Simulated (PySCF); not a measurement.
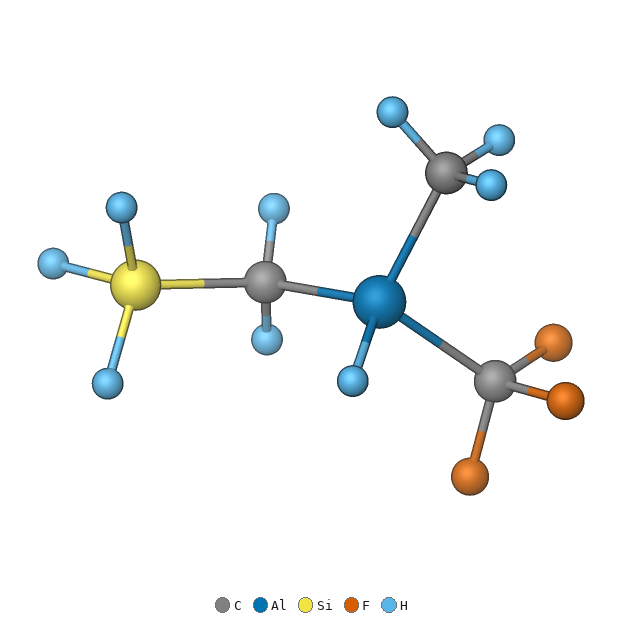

The species has charge −1 and is a spin singlet. The computed structure is the end point of a GFN2-xTB optimisation. No frequency run is at hand to confirm it as a minimum. Properties computed with PBE0/def2-SVPD, gas phase (PySCF 2.14.0).

Q: Estimate the HOMO energy (Kohn–Sham orbital).

A: −3.32 eV.

Q: What is the mean static polarisability?

A: 108.2 bohr³.

The geometry is semi-empirical. Around Al, Si such bond lengths and angles can be off by a tenth of an ångström or more and by several degrees, and values that hang on the shape move with them.

Time and hardware: the TDDFT PBE0/def2-SVPD run behind this (17 atoms in its input) needed 99 s on one thread of Arm Neoverse V1, with a peak memory of 0.99 GiB. The host was shared, so the time is rough.
